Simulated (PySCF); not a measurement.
Input

```
{"job": {"kind": "uv", "xc": "CAM-B3LYP", "basis": "def2-SVPD", "nstates": 8, "ntriplets": 3}, "charge": -1, "multiplicity": 1}
C      2.109427     1.426340    -0.194322
C      1.270409     0.598777     0.043890
C      0.247002    -0.332180     0.372502
C     -0.390450    -1.029372    -0.803313
F      0.735410    -1.282179     1.294485
S     -1.263982     0.655568     1.308346
O     -2.318886    -0.384501     1.281873
O     -1.510461     1.734098     0.322891
H      2.813403     2.174740    -0.406577
H      0.296545    -1.715177    -1.305878
H     -0.728805    -0.268458    -1.503563
H     -1.258415    -1.578342    -0.436361
```

Launched as:

```sh
OMP_NUM_THREADS=1 python probes_run.py task.json out
```

Geometry: GFN2-xTB.

Method: CAM-B3LYP/def2-SVPD, SCF density, gas phase (PySCF).

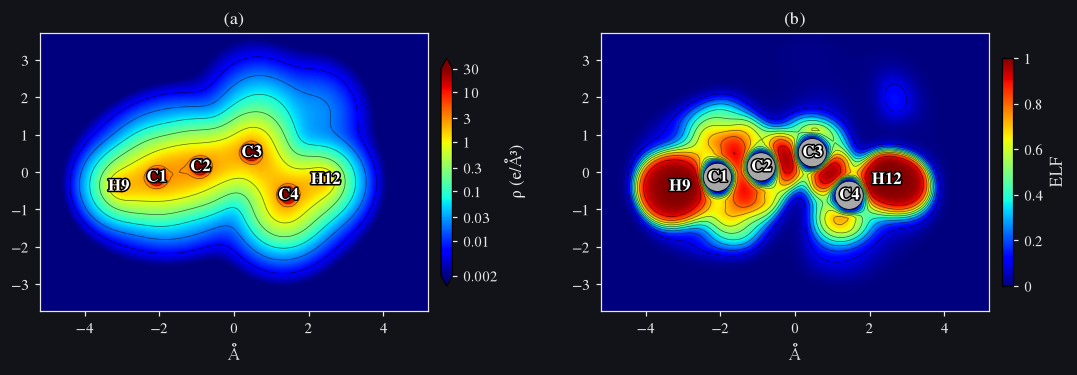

C₄H₄FO₂S (charge −1). (a) total electron density; (b) electron localisation function on the plane of atoms C2, C3 and C4. Grey discs cover the atomic cores in the ELF map.

### Interpret the plot.

- Atoms in the plane: C and H.
- C–C (1.20 Å): ρ is about 2.7 e/Å³ halfway; the ELF peaks at about 0.85 between the atoms: a multiple bond.
- C–H (1.05 Å): ρ at the midpoint is about 2.1 e/Å³; the ELF climbs to about 1 towards the hydrogen, as it does in any bond to H: a covalent bond by its length.

The TDDFT CAM-B3LYP/def2-SVPD run behind this (12 atoms in its input) took 45 s of wall time on one thread of Arm Neoverse V2, with a peak memory of 0.94 GiB. The host was shared with other jobs, which can slow a run.
